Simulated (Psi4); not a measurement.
# C2H3N3 (1H-1,2,4-triazole) at MP2/def2-SVP

Aim: the energy change on altering one bond length of C2H3N3 (1H-1,2,4-triazole) at MP2/def2-SVP, from 2 runs. 

The results are computed with Psi4 1.11.

3 further runs of the same task are left out: 3 set aside as unsound or not needed.

### 1 The system as given

C2H3N3 has 8 atoms, charge 0, and is taken as a singlet. As SMILES, `c1nc[nH]n1`. The coordinates come from a PBE0-D4/def2-TZVP relaxation.

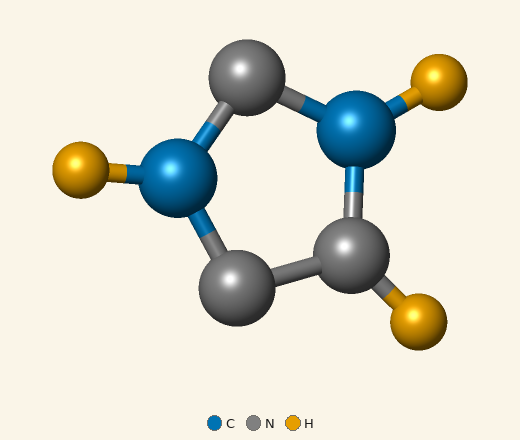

Viewed from a chosen angle; carbon blue, nitrogen grey, hydrogen amber.

### 2 The energy at MP2/def2-SVP

c2h3n3.in reads:

```
memory 2.2 GB

molecule {
  0 1
  C     -0.530960     1.103010    -0.164660
  N      0.765900     0.955480     0.199070
  C      0.902380    -0.348850     0.256780
  N     -0.258410    -0.940460    -0.057820
  N     -1.193820    -0.021370    -0.332430
  H     -1.000220     2.063970    -0.309960
  H      1.798670    -0.892590     0.514800
  H     -0.483540    -1.919190    -0.105790
  units angstrom
  symmetry c1
}

set {
  basis           def2-SVP
  puream          true
  e_convergence   1e-09
  d_convergence   1e-08
  scf_type        pk
  num_frozen_docc 5
  mp2_type        conv
}

e_tot, wfn = energy("mp2", return_wfn=True)
print_variables()
```

On the command line:

```sh
$ psi4 c2h3n3.in c2h3n3.out -n 1
```

c2h3n3.out:

```text
[...]
  Running in c1 symmetry.
[...]
  Nuclear repulsion =  166.512759256757988
[...]
  Multiplicity = 1
[...]
  Nalpha       = 18
  Nbeta        = 18
[...]
    Number of basis functions: 85
[...]
   @RHF iter   1:  -240.53623054873208   -1.24361e-01   4.43458e-03 ADIIS/DIIS
[...]
   @RHF iter  14:  -240.62008362239237   -3.41061e-12   6.42062e-09 DIIS
[...]
    Orbital Energies [Eh]
    ---------------------
    Doubly Occupied:
       1A    -15.657633     2A    -15.593783     3A    -15.556385
       4A    -11.323581     5A    -11.288339     6A     -1.418906
       7A     -1.194099     8A     -1.109935     9A     -0.865693
      10A     -0.834606    11A     -0.775824    12A     -0.646594
      13A     -0.646365    14A     -0.597830    15A     -0.504252
      16A     -0.452140    17A     -0.423737    18A     -0.379370
[...]
  @RHF Final Energy:  -240.62008362239237
   => Energetics <=
    Nuclear Repulsion Energy =            166.5127592567579882
    One-Electron Energy =                -655.7275418549338610
    Two-Electron Energy =                 248.5946989757835013
    Total Energy =                       -240.6200836223923716
[...]
 Multipole Moments:
 ------------------------------------------------------------------------------------
     Multipole            Electronic (a.u.)      Nuclear  (a.u.)        Total (a.u.)
 ------------------------------------------------------------------------------------
 L = 1.  Multiply by 2.5417464519 to convert [e a0] to [Debye]
 Dipole X            :         -0.2115001            0.4936342            0.2821341
 Dipole Y            :         -0.1325480           -1.0343636           -1.1669116
 Dipole Z            :         -0.0569525            0.1531891            0.0962365
 Magnitude           :                                                    1.2043852
[...]
	SCS-MP2 Total Energy (a.u.)        :  -241.33984373518842
	SOS-MP2 Total Energy (a.u.)        :  -241.27258074859310
	SCSN-MP2 Total Energy (a.u.)       :  -240.97523219161565
[...]
	SOS-PI-MP2 Total Energy (a.u.)     :  -241.38133026962657
[...]
	MP2 Total Energy (a.u.)            :  -241.36562018734563
[...]
```

It took 3.6 s on 1 thread of Intel Xeon 6975P-C (Granite Rapids), shared host; peak memory 0.41 GiB.

### 3 The distorted shape at the same level

job.in reads:

```
memory 2.2 GB

molecule {
  0 1
  C
  N 1 R2
  C 2 R3 1 A3
  N 3 R4 2 A4 1 D4
  N 1 R5 2 A5 3 D5
  H 1 R6 5 A6 4 D6
  H 3 R7 2 A7 1 D7
  H 4 R8 5 A8 1 D8

  R2 = 1.354958
  R3 = 1.31272
  A3 = 102.67946
  R4 = 1.340302
  A4 = 109.76834
  D4 = -0.00244
  R5 = 1.315964
  A5 = 115.04325
  D5 = 0.00244
  R6 = 1.079241
  A6 = 121.64106
  D6 = -179.99917
  R7 = 2.3751
  A7 = 126.67281
  D7 = 179.99855
  R8 = 1.005434
  A8 = 120.10942
  D8 = -179.99957
  units angstrom
  symmetry c1
}

set {
  puream true
  e_convergence 1e-09
  d_convergence 1e-08
  scf_type pk
  num_frozen_docc 5
  mp2_type conv
}

E, wfn = energy('mp2/def2-SVP', return_wfn=True)
print_variables()
```

On the command line:

```sh
$ psi4 job.in job.out -n 1
```

job.out:

```text
[...]
  Running in c1 symmetry.
[...]
  Nuclear repulsion =  162.975288296943489
[...]
  Multiplicity = 1
[...]
  Nalpha       = 18
  Nbeta        = 18
[...]
    Number of basis functions: 85
[...]
   @RHF iter   1:  -240.27225518886684   -2.25873e-01   4.69791e-03 ADIIS/DIIS
[...]
   @RHF iter  14:  -240.38688769454444   -3.49587e-12   8.32080e-09 DIIS
[...]
    Orbital Energies [Eh]
    ---------------------
    Doubly Occupied:
       1A    -15.672847     2A    -15.605865     3A    -15.574879
       4A    -11.387508     5A    -11.304443     6A     -1.432291
       7A     -1.207949     8A     -1.114713     9A     -0.864342
      10A     -0.844091    11A     -0.736881    12A     -0.658710
      13A     -0.632083    14A     -0.531590    15A     -0.466678
      16A     -0.436926    17A     -0.396120    18A     -0.390964
[...]
  @RHF Final Energy:  -240.38688769454444
   => Energetics <=
    Nuclear Repulsion Energy =            162.9752882969434893
    One-Electron Energy =                -648.2065907763371797
    Two-Electron Energy =                 244.8444147848492207
    Total Energy =                       -240.3868876945444413
[...]
 Multipole Moments:
 ------------------------------------------------------------------------------------
     Multipole            Electronic (a.u.)      Nuclear  (a.u.)        Total (a.u.)
 ------------------------------------------------------------------------------------
 L = 1.  Multiply by 2.5417464519 to convert [e a0] to [Debye]
 Dipole X            :         -0.0000361            0.0000320           -0.0000041
 Dipole Y            :          0.4504969           -1.4443452           -0.9938483
 Dipole Z            :         -1.4691957            1.6873092            0.2181135
 Magnitude           :                                                    1.0175008
[...]
	SCS-MP2 Total Energy (a.u.)        :  -241.14872167180297
	SOS-MP2 Total Energy (a.u.)        :  -241.07949399465255
	SCSN-MP2 Total Energy (a.u.)       :  -240.75240982989880
[...]
	SOS-PI-MP2 Total Energy (a.u.)     :  -241.19492837800391
[...]
	MP2 Total Energy (a.u.)            :  -241.17174264275252
[...]
```

It took 3.9 s on 1 thread of Intel Xeon 6975P-C (Granite Rapids), shared host; peak memory 0.4 GiB.

### 4 What came out

Level: MP2/def2-SVP, 5 core orbitals frozen.

| quantity | value |
| --- | --- |
| first shape: total energy | -241.36562 Eh |
| first shape: HOMO energy (Hartree–Fock orbitals) | -10.32 eV |
| first shape: LUMO energy (Hartree–Fock orbitals) | 4.29 eV |
| first shape: HOMO–LUMO gap (Hartree–Fock orbitals) | 14.61 eV |
| first shape: correlation energy (5 core orbitals frozen) | -745.5 mEh |
| distorted shape: total energy | -241.17174 Eh |
| distorted shape: HOMO energy (Hartree–Fock orbitals) | -10.64 eV |
| distorted shape: LUMO energy (Hartree–Fock orbitals) | -1.11 eV |
| distorted shape: HOMO–LUMO gap (Hartree–Fock orbitals) | 9.52 eV |
| distorted shape: correlation energy (5 core orbitals frozen) | -784.9 mEh |
| energy change with the C3–H7 bond stretched from 1.080 to 2.375 Å | 5.276 eV |

What this shows: One bond (distorted shape) is far stretched, which a spin-restricted single reference describes badly; perturbation theory on it can break down and give far too much correlation. With the C3–H7 bond stretched from 1.080 to 2.375 Å the energy rises by 5.28 eV (122 kcal/mol). The first shape isn't relaxed at this level, so the change isn't measured from a minimum. A restricted reference can't describe the breaking bond well at this length.
